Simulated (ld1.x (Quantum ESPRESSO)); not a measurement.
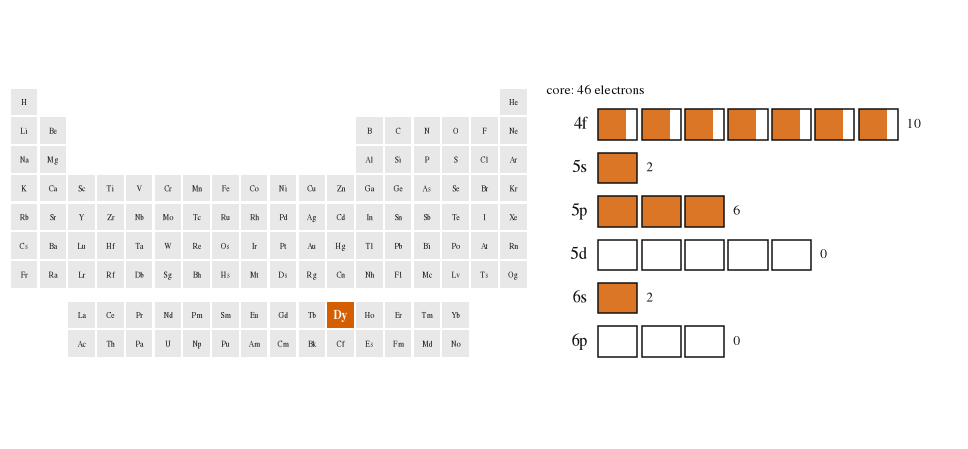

Left, the place of dysprosium in the periodic table; right, the valence shells of the reference configuration: a box for each of the 2l + 1 orbitals, shaded by the share of the shell that is filled, with the electron count at the right.

Pseudopotential generation for Dy (part 1 of 2)

System: dysprosium (Dy, Z = 66), core [Kr] 4d10, reference valence 4f10 5s2 5p6 5d0 6s2 6p0, valence charge 20.
Method: PAW potential, PBE, scalar-relativistic, made with ld1.x (Quantum ESPRESSO) 7.5.

## Key numbers

- outcome: generated, but the overlap operator is not positive, so unusable
- configuration tests: 1 of 7 tests not solved
- lowest eigenvalue of the overlap operator S in a Bessel basis (separate test): -0.83 (p channel); it is negative, so in a basis up to 400 Ry S is not positive definite
- density cutoff estimated by the generator: 773 Ry
- largest excitation error among the tests solved: -420 meV (all-electron minus pseudo) for 4f10 5s2 5p5 5d0 6s2 6p0
- range over which the phases arctan(r u′/u) at the test radius agree within 0.05 rad (a looser test near the poles than one of phase shifts): s: over the whole range computed; p: between about -1.0 and 0.7 Ry; d: up to about 3.0 Ry; f: over the whole range computed
- hardware: 1 CPU thread, shared host
- wall time: 3.8 s

## Notes

An excitation error of 420 meV in its own tests makes this a poorly transferable potential. The p channel couldn't be tested for ghost states or cutoffs, since the overlap operator isn't positive definite there.

## The input
```
 &input
   title='Dy', zed=66., rel=1, dft='PBE', iswitch=3,
   config='[Xe] 4f10 5d0 6s2 6p0',
   nld=4, rlderiv=4.30, eminld=-6.0, emaxld=5.0, deld=0.02
 /
 &inputp
   pseudotype=3, lpaw=.true., tm=.true., lloc=-1, rcloc=1.85,
   nlcc=.true., new_core_ps=.true.,
   which_augfun='PSQ', rmatch_augfun_nc=.true.,
   file_pseudopw='Dy.UPF', file_wfcaegen='ae.wfc', file_wfcncgen='nc.wfc', file_beta='beta', file_chi='chi', file_wfcusgen='us.wfc'
 /
8
5S  1  0   2.00   0.00  2.00  2.14  0.0
6S  2  0   2.00   0.00  2.00  2.14  0.0
5P  2  1   6.00   0.00  2.60  3.20  0.0
6P  3  1   0.00   0.00  2.60  3.20  0.0
5D  3  2   0.00   0.00  3.10  3.95  0.0
5D  3  2   0.00   1.45  3.10  3.95  0.0
4F  4  3  10.00   0.00  0.90  1.25  0.0
4F  4  3   0.00   4.80  0.90  1.25  0.0
 &test
   configts(1)='4f10 5s2 5p6 5d0 6s2 6p0'
 /
```

## Input of the test run
```
 &input
   title='Dy', zed=66., rel=1, dft='PBE', iswitch=2,
   config='[Xe] 4f10 5d0 6s2 6p0'
 /
 &test
   file_pseudo='Dy.UPF', nconf=8,
   configts(1)='4f10 5s2 5p6 5d0 6s2 6p0',
   configts(2)='4f10 5s2 5p6 5d0 6s1 6p0',
   configts(3)='4f10 5s2 5p6 5d0 6s0 6p0',
   configts(4)='4f9 5s2 5p6 5d0 6s0 6p0',
   configts(5)='4f10 5s2 5p6 5d1 6s1 6p0',
   configts(6)='4f10 5s2 5p6 5d0 6s0 6p1',
   configts(7)='4f10 5s2 5p6 5d0 6s1.5 6p0',
   configts(8)='4f10 5s2 5p5 5d0 6s2 6p0'
 /
```

Command:
```bash
ld1.x < Dy.in > Dy.out
```

## Log
```
     Program LD1 v.7.5
     --------------------------- All-electron run ----------------------------

     Dy
     scalar relativistic calculation

     atomic number is 66.00
     dft =PBE   lsd =0 sic =0 latt =0  beta=0.20 tr2=1.0E-14
     Exchange-correlation= PBE
                           (   1   4   3   4   0   0   0)
     mesh =1265 r(mesh) = 100.51885 a.u. xmin = -7.00 dx = 0.01250
     1 Ry =  13.60569312 eV, c = 137.03599908

     n l     nl                  e(Ry)          e(Ha)          e(eV)
     1 0     1S 1( 2.00)     -3944.1473     -1972.0737    -53662.8578
     2 0     2S 1( 2.00)      -656.7874      -328.3937     -8936.0482
     2 1     2P 1( 6.00)      -582.7096      -291.3548     -7928.1676
     3 0     3S 1( 2.00)      -146.1942       -73.0971     -1989.0740
     3 1     3P 1( 6.00)      -123.4577       -61.7288     -1679.7271
     4 0     4S 1( 2.00)       -28.9153       -14.4576      -393.4120
     4 1     4P 1( 6.00)       -21.4321       -10.7160      -291.5981
     3 2     3D 1(10.00)       -94.2416       -47.1208     -1282.2229
     5 0     5S 1( 2.00)        -3.5954        -1.7977       -48.9178
     5 1     5P 1( 6.00)        -1.8631        -0.9315       -25.3485
     4 2     4D 1(10.00)       -11.2462        -5.6231      -153.0128
     4 3     4F 1(10.00)        -0.2284        -0.1142        -3.1081
     5 2     5D 1( 0.00)        -0.0860        -0.0430        -1.1706
     6 0     6S 1( 2.00)        -0.2753        -0.1377        -3.7460
     6 1     6P 1( 0.00)        -0.0852        -0.0426        -1.1592

     final scf error:  4.5E-15 reached in  29 iterations

     Etot =  -24314.518395 Ry,  -12157.259197 Ha, -330815.875713 eV

     Ekin =   26234.785417 Ry,   13117.392708 Ha,  356942.439526 eV
     Encl =  -59505.737388 Ry,  -29752.868694 Ha, -809616.801953 eV
     Eh   =    9482.429443 Ry,    4741.214722 Ha,  129015.025066 eV
     Exc  =    -525.995867 Ry,    -262.997934 Ha,   -7156.538353 eV

     normalization and overlap integrals

     s(1S/1S) =  1.000000  <r> =   0.0211  <r2> =    0.0006  r(max) =   0.0134
     s(2S/2S) =  1.000000  <r> =   0.0898  <r2> =    0.0095  r(max) =   0.0760
     s(2P/2P) =  1.000000  <r> =   0.0795  <r2> =    0.0077  r(max) =   0.0614
     s(3S/3S) =  1.000000  <r> =   0.2345  <r2> =    0.0628  r(max) =   0.2145
     s(3P/3P) =  1.000000  <r> =   0.2334  <r2> =    0.0631  r(max) =   0.2118
     s(4S/4S) =  1.000000  <r> =   0.5299  <r2> =    0.3169  r(max) =   0.4955
     s(4P/4P) =  1.000000  <r> =   0.5616  <r2> =    0.3588  r(max) =   0.5145
     s(3D/3D) =  1.000000  <r> =   0.2121  <r2> =    0.0528  r(max) =   0.1734
     s(5S/5S) =  1.000000  <r> =   1.3013  <r2> =    1.9082  r(max) =   1.1593
     s(5P/5P) =  1.000000  <r> =   1.5468  <r2> =    2.7304  r(max) =   1.3302
     s(4D/4D) =  1.000000  <r> =   0.6098  <r2> =    0.4317  r(max) =   0.5341
     s(4F/4F) =  1.000000  <r> =   0.8818  <r2> =    1.0934  r(max) =   0.5408
     s(5D/5D) =  1.000000  <r> =   3.5232  <r2> =   16.1394  r(max) =   2.1124
     s(6S/6S) =  1.000000  <r> =   4.1141  <r2> =   19.3101  r(max) =   3.4828
     s(6P/6P) =  1.000000  <r> =   5.9474  <r2> =   40.9488  r(max) =   4.8203

     ------------------------ End of All-electron run ------------------------

     --------------------- Generating PAW atomic setup --------------------

      Generating local potential from pseudized AE potential:
      Matching radius rcloc =   1.8500

      Local pseudo, rcloc= 1.841 Estimated cut-off energy=     7.40 Ry

      Computing core charge for nlcc:

       r > 0.75 : true rho core
      Core charge pseudized with two Bessel functions
      Integrated core pseudo-charge :  27.09
      Wfc-us  5S rcutus= 2.139  Estimated cut-off energy=    12.10 Ry
      Wfc-us  6S rcutus= 2.139  Estimated cut-off energy=    24.41 Ry
      Wfc-us  5P rcutus= 3.191  Estimated cut-off energy=     8.72 Ry
      Wfc-us  6P rcutus= 3.191  Estimated cut-off energy=    16.37 Ry
      Wfc-us  5D rcutus= 3.996  Estimated cut-off energy=     7.17 Ry
      Wfc-us  5D rcutus= 3.996  Estimated cut-off energy=     7.42 Ry
      Wfc-us  4F rcutus= 1.265  Estimated cut-off energy=    98.92 Ry
      Wfc-us  4F rcutus= 1.265  Estimated cut-off energy=    85.87 Ry

     Required augmentation: PSQ   radius:    3.950000

     Q pseudized with Bessel functions
     Expected ecutrho=     773.1922 due to l1=  3   l2=  3

     Estimated PAW energy = -777.124642 Ryd

     The PAW screened D coefficients
     6.20157     3.21335     0.00000     0.00000     0.00000     0.00000
     0.00000     0.00000
     3.21335     1.42617     0.00000     0.00000     0.00000     0.00000
     0.00000     0.00000
     0.00000     0.00000    -1.12233     0.82198     0.00000     0.00000
     0.00000     0.00000
     0.00000     0.00000     0.82198     0.98556     0.00000     0.00000
     0.00000     0.00000
     0.00000     0.00000     0.00000     0.00000    -0.07707     0.04348
     0.00000     0.00000
     0.00000     0.00000     0.00000     0.00000     0.04348     0.21476
     0.00000     0.00000
     0.00000     0.00000     0.00000     0.00000     0.00000     0.00000
    -3.93034     0.08059
     0.00000     0.00000     0.00000     0.00000     0.00000     0.00000
     0.08059     0.99116

     The PAW descreened D coefficients (US)
     2.01227     0.15248     0.00000     0.00000     0.00000     0.00000
     0.00000     0.00000
     0.15248    -0.05670     0.00000     0.00000     0.00000     0.00000
     0.00000     0.00000
     0.00000     0.00000     4.46697     0.26657     0.00000     0.00000
     0.00000     0.00000
     0.00000     0.00000     0.26657    -3.71356     0.00000     0.00000
     0.00000     0.00000
     0.00000     0.00000     0.00000     0.00000     0.90808     1.35945
     0.00000     0.00000
     0.00000     0.00000     0.00000     0.00000     1.35945     1.67966
     0.00000     0.00000
     0.00000     0.00000     0.00000     0.00000     0.00000     0.00000
     3.23817     4.70277
     0.00000     0.00000     0.00000     0.00000     0.00000     0.00000
     4.70277     6.05445

     ------------------- End of pseudopotential generation -------------------

     --------------------------- All-electron run ----------------------------

     Dy
     scalar relativistic calculation

     atomic number is 66.00
     dft = SLA  PW   PBX  PBC   lsd =0 sic =0 latt =0  beta=0.20 tr2=1.0E-14
     Exchange-correlation=  SLA  PW   PBX  PBC
                           (   1   4   3   4   0   0   0)
     mesh =1265 r(mesh) = 100.51885 a.u. xmin = -7.00 dx = 0.01250
     1 Ry =  13.60569312 eV, c = 137.03599908

     n l     nl                  e(Ry)          e(Ha)          e(eV)
     1 0     1S 1( 2.00)     -3944.1473     -1972.0737    -53662.8578
     2 0     2S 1( 2.00)      -656.7874      -328.3937     -8936.0482
     2 1     2P 1( 6.00)      -582.7096      -291.3548     -7928.1676
     3 0     3S 1( 2.00)      -146.1942       -73.0971     -1989.0740
     3 1     3P 1( 6.00)      -123.4577       -61.7288     -1679.7271
     4 0     4S 1( 2.00)       -28.9153       -14.4576      -393.4120
     4 1     4P 1( 6.00)       -21.4321       -10.7160      -291.5981
     3 2     3D 1(10.00)       -94.2416       -47.1208     -1282.2229
     5 0     5S 1( 2.00)        -3.5954        -1.7977       -48.9178
     5 1     5P 1( 6.00)        -1.8631        -0.9315       -25.3485
     4 2     4D 1(10.00)       -11.2462        -5.6231      -153.0128
     4 3     4F 1(10.00)        -0.2284        -0.1142        -3.1081
     5 2     5D 1( 0.00)        -0.0860        -0.0430        -1.1706
     6 0     6S 1( 2.00)        -0.2753        -0.1377        -3.7460
     6 1     6P 1( 0.00)        -0.0852        -0.0426        -1.1592

     final scf error:  4.5E-15 reached in  29 iterations

     Etot =  -24314.518395 Ry,  -12157.259197 Ha, -330815.875713 eV

     Ekin =   26234.785417 Ry,   13117.392708 Ha,  356942.439526 eV
     Encl =  -59505.737388 Ry,  -29752.868694 Ha, -809616.801953 eV
     Eh   =    9482.429443 Ry,    4741.214722 Ha,  129015.025066 eV
     Exc  =    -525.995867 Ry,    -262.997934 Ha,   -7156.538353 eV

     normalization and overlap integrals

     s(1S/1S) =  1.000000  <r> =   0.0211  <r2> =    0.0006  r(max) =   0.0134
     s(2S/2S) =  1.000000  <r> =   0.0898  <r2> =    0.0095  r(max) =   0.0760
     s(2P/2P) =  1.000000  <r> =   0.0795  <r2> =    0.0077  r(max) =   0.0614
     s(3S/3S) =  1.000000  <r> =   0.2345  <r2> =    0.0628  r(max) =   0.2145
     s(3P/3P) =  1.000000  <r> =   0.2334  <r2> =    0.0631  r(max) =   0.2118
     s(4S/4S) =  1.000000  <r> =   0.5299  <r2> =    0.3169  r(max) =   0.4955
     s(4P/4P) =  1.000000  <r> =   0.5616  <r2> =    0.3588  r(max) =   0.5145
     s(3D/3D) =  1.000000  <r> =   0.2121  <r2> =    0.0528  r(max) =   0.1734
     s(5S/5S) =  1.000000  <r> =   1.3013  <r2> =    1.9082  r(max) =   1.1593
     s(5P/5P) =  1.000000  <r> =   1.5468  <r2> =    2.7304  r(max) =   1.3302
     s(4D/4D) =  1.000000  <r> =   0.6098  <r2> =    0.4317  r(max) =   0.5341
     s(4F/4F) =  1.000000  <r> =   0.8818  <r2> =    1.0934  r(max) =   0.5408
     s(5D/5D) =  1.000000  <r> =   3.5232  <r2> =   16.1394  r(max) =   2.1124
     s(6S/6S) =  1.000000  <r> =   4.1141  <r2> =   19.3101  r(max) =   3.4828
     s(6P/6P) =  1.000000  <r> =   5.9474  <r2> =   40.9488  r(max) =   4.8203

     ------------------------ End of All-electron run ------------------------

     Computing logarithmic derivative in   4.28069
     Computing logarithmic derivative in   4.28069
     Computing the partial wave expansion
     R is outside the sphere for l=    0 j= 0.00
     R is outside the sphere for l=    0 j= 0.00
     R is outside the sphere for l=    1 j= 0.00
     R is outside the sphere for l=    1 j= 0.00
     R is outside the sphere for l=    2 j= 0.00
     R is outside the sphere for l=    2 j= 0.00
     R is outside the sphere for l=    3 j= 0.00
     R is outside the sphere for l=    3 j= 0.00

     ---------------------- Testing the pseudopotential ----------------------

     Dy
     scalar relativistic calculation

     atomic number is 66.00   valence charge is 20.00
     dft = SLA  PW   PBX  PBC   lsd =0 sic =0 latt =0  beta=0.20 tr2=1.0E-14
     mesh =1265 r(mesh) = 100.51885 xmin = -7.00 dx = 0.01250

     n l     nl             e AE (Ry)        e PS (Ry)    De AE-PS (Ry)
     4 3     4F   1(10.00)       -0.22844       -0.22862        0.00018
     1 0     5S   1( 2.00)       -3.59539       -3.59554        0.00014
     2 1     5P   1( 6.00)       -1.86308       -1.86321        0.00013
     3 2     5D   1( 0.00)       -0.08603       -0.08610        0.00006
     2 0     6S   1( 2.00)       -0.27532       -0.27537        0.00004
     3 1     6P   1( 0.00)       -0.08520       -0.08524        0.00004

     eps = 1.6E-15  iter =  8

     Etot =  -24314.518395 Ry,  -12157.259197 Ha, -330815.875713 eV
     Etotps =  -777.124657 Ry,    -388.562328 Ha,  -10573.319600 eV

     Ekin =     561.975343 Ry,     280.987671 Ha,    7646.064057 eV
     Encl =   -1096.582468 Ry,    -548.291234 Ha,  -14919.764541 eV
     Ehrt =     283.478059 Ry,     141.739029 Ha,    3856.915475 eV
     Ecxc =    -525.995591 Ry,    -262.997795 Ha,   -7156.534591 eV
     (Ecc =    -106.618395 Ry,     -53.309198 Ha,   -1450.617164 eV)

     ---------------------- End of pseudopotential test ----------------------
```

## Output of the test run (extracts)
```
     ---------------------- Testing the pseudopotential ----------------------

     Dy
     scalar relativistic calculation

     atomic number is 66.00   valence charge is 20.00
     dft =SLA  PW   PBX  PBC   lsd =0 sic =0 latt =0  beta=0.20 tr2=1.0E-14
     mesh =1265 r(mesh) = 100.51885 xmin = -7.00 dx = 0.01250

     n l     nl             e AE (Ry)        e PS (Ry)    De AE-PS (Ry)
     4 3     4F   1(10.00)       -0.22844       -0.22862        0.00018
     1 0     5S   1( 2.00)       -3.59539       -3.59554        0.00014
     2 1     5P   1( 6.00)       -1.86308       -1.86321        0.00013
     3 2     5D   1( 0.00)       -0.08603       -0.08610        0.00006
     2 0     6S   1( 2.00)       -0.27532       -0.27537        0.00004
     3 1     6P   1( 0.00)       -0.08520       -0.08524        0.00004

     eps = 1.5E-15  iter =  8

     Etot =  -24314.518395 Ry,  -12157.259197 Ha, -330815.875713 eV
     Etotps =  -777.124657 Ry,    -388.562328 Ha,  -10573.319601 eV

     Ekin =     561.975343 Ry,     280.987671 Ha,    7646.064056 eV
     Encl =   -1096.582468 Ry,    -548.291234 Ha,  -14919.764541 eV
     Ehrt =     283.478059 Ry,     141.739029 Ha,    3856.915475 eV
     Ecxc =    -525.995591 Ry,    -262.997795 Ha,   -7156.534591 eV
     (Ecc =    -106.618395 Ry,     -53.309198 Ha,   -1450.617164 eV)

     ---------------------- End of pseudopotential test ----------------------

     ---------------------- Testing the pseudopotential ----------------------

     Dy
     scalar relativistic calculation

     atomic number is 66.00   valence charge is 20.00
     dft =SLA  PW   PBX  PBC   lsd =0 sic =0 latt =0  beta=0.20 tr2=1.0E-14
     mesh =1265 r(mesh) = 100.51885 xmin = -7.00 dx = 0.01250

     n l     nl             e AE (Ry)        e PS (Ry)    De AE-PS (Ry)
     4 3     4F   1(10.00)       -0.70108       -0.70448        0.00340
     1 0     5S   1( 2.00)       -4.07295       -4.07611        0.00316
     2 1     5P   1( 6.00)       -2.33947       -2.34199        0.00252
     3 2     5D   1( 0.00)       -0.50446       -0.50546        0.00100
     2 0     6S   1( 1.00)       -0.65008       -0.65032        0.00024
     3 1     6P   1( 0.00)       -0.39881       -0.40059        0.00178

     eps = 2.8E-15  iter = 13

     Etot =  -24314.060091 Ry,  -12157.030046 Ha, -330809.640177 eV
     Etotps =  -776.666080 Ry,    -388.333040 Ha,  -10567.080344 eV
     dEtot_ae =       0.458303 Ry
     dEtot_ps =       0.458577 Ry,   Delta E=      -0.000274 Ry

     Ekin =     561.477854 Ry,     280.738927 Ha,    7639.295374 eV
     Encl =   -1086.667362 Ry,    -543.333681 Ha,  -14784.862649 eV
     Ehrt =     274.233353 Ry,     137.116677 Ha,    3731.134846 eV
     Ecxc =    -525.709925 Ry,    -262.854963 Ha,   -7152.647914 eV
     (Ecc =    -106.618395 Ry,     -53.309198 Ha,   -1450.617164 eV)

     ---------------------- End of pseudopotential test ----------------------

     ---------------------- Testing the pseudopotential ----------------------

     Dy
     scalar relativistic calculation

     atomic number is 66.00   valence charge is 20.00
     dft =SLA  PW   PBX  PBC   lsd =0 sic =0 latt =0  beta=0.20 tr2=1.0E-14
     mesh =1265 r(mesh) = 100.51885 xmin = -7.00 dx = 0.01250

     n l     nl             e AE (Ry)        e PS (Ry)    De AE-PS (Ry)
     4 3     4F   1(10.00)       -1.25505       -1.27528        0.02023  !
     1 0     5S   1( 2.00)       -4.63290       -4.65001        0.01711  !
     2 1     5P   1( 6.00)       -2.89505       -2.90863        0.01357  !
     3 2     5D   1( 0.00)       -0.99648       -1.00332        0.00684  !
     2 0     6S   1( 0.00)       -1.06688       -1.06925        0.00237
     3 1     6P   1( 0.00)       -0.74504       -0.76072        0.01569  !

     eps = 4.6E-15  iter = 15

     Etot =  -24313.202567 Ry,  -12156.601283 Ha, -330797.972961 eV
     Etotps =  -775.807140 Ry,    -387.903570 Ha,  -10555.393873 eV
     dEtot_ae =       1.315828 Ry
     dEtot_ps =       1.317517 Ry,   Delta E=      -0.001689 Ry

     Ekin =     560.055059 Ry,     280.027530 Ha,    7619.937270 eV
     Encl =   -1074.150392 Ry,    -537.075196 Ha,  -14614.560606 eV
     Ehrt =     263.672703 Ry,     131.836352 Ha,    3587.449885 eV
     Ecxc =    -525.384511 Ry,    -262.692255 Ha,   -7148.220422 eV
     (Ecc =    -106.618395 Ry,     -53.309198 Ha,   -1450.617164 eV)

     ---------------------- End of pseudopotential test ----------------------

     ---------------------- Testing the pseudopotential ----------------------

     Dy
     scalar relativistic calculation

     atomic number is 66.00   valence charge is 20.00
     dft =SLA  PW   PBX  PBC   lsd =0 sic =0 latt =0  beta=0.20 tr2=1.0E-14
     mesh =1265 r(mesh) = 100.51885 xmin = -7.00 dx = 0.01250

     n l     nl             e AE (Ry)        e PS (Ry)    De AE-PS (Ry)
     4 3     4F   1( 9.00)       -2.54933       -3.54951        1.00018  !
     1 0     5S   1( 2.00)       -5.75513       -6.91509        1.15996  !
     2 1     5P   1( 6.00)       -3.94152       -8.20929        4.26778  !
     3 2     5D   1( 0.00)       -1.82714       -1.82714        0.00000
     2 0     6S   1( 0.00)       -1.69822       -1.69822        0.00000
     3 1     6P   1( 0.00)       -1.28231       -1.28231        0.00000

     eps = 5.9E-15  iter = 47

     Etot =  -24311.316641 Ry,  -12155.658320 Ha, -330772.313629 eV
     Etotps =  -572.431574 Ry,    -286.215787 Ha,   -7788.328327 eV
     dEtot_ae =       3.201754 Ry
     dEtot_ps =     204.693083 Ry,   Delta E=    -201.491329 Ry

     Ekin =     -95.031531 Ry,     -47.515766 Ha,   -1292.969848 eV
     Encl =       0.000000 Ry,       0.000000 Ha,       0.000000 eV
     Ehrt =       0.000000 Ry,       0.000000 Ha,       0.000000 eV
     Ecxc =    -477.400043 Ry,    -238.700021 Ha,   -6495.358479 eV
     (Ecc =    -106.618395 Ry,     -53.309198 Ha,   -1450.617164 eV)

     ---------------------- End of pseudopotential test ----------------------
```

(Continued in part 2.)
